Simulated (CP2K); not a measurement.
# 3-methylpyrrole: C 1s absorption

The C K edge of one free molecule of 3-methylpyrrole (C₅H₇N), computed by linear-response time-dependent DFT in CP2K (PBE with 45 % exact exchange, aug-cc-pVDZ basis) at a relaxed geometry; the core level is corrected by the GW2X method. Each line is drawn as a Gaussian of 0.5 eV full width. Dashed lines mark the ionisation thresholds.

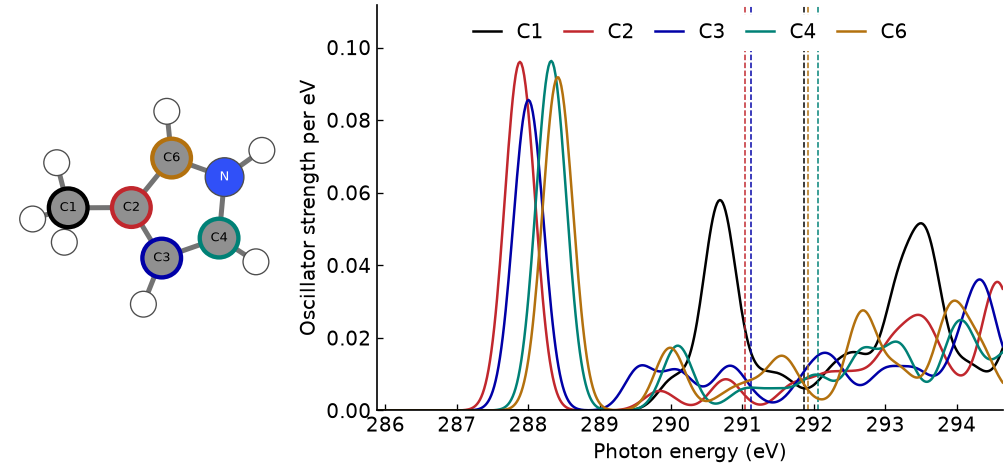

The first maxima lie at 287.9 eV for C2 (bonded to three C), 288.0 eV for C3 (bonded to two C and H), 288.3 eV for C4 (bonded to C, N and H), 288.4 eV for C6 (bonded to C, N and H) and 290.7 eV for C1 (bonded to C and three H). The level of C4 is the deepest: its ionisation energy, 292.1 eV, exceeds that of C2 by 1.0 eV. C 1s lines computed in this way lie anywhere from about right to 2.5 eV too high, depending on the molecule; vibrations are left out. Above the threshold the continuum is cut into single lines by the finite basis, so their positions mean little.

Cost of the run (CP2K, core-level spectrum, PBEh(45%), all-electron, C5H7N, 13 atoms, basis aug-cc-pVDZ): 56 s of wall time on 2 threads of Arm Neoverse V2, shared host.
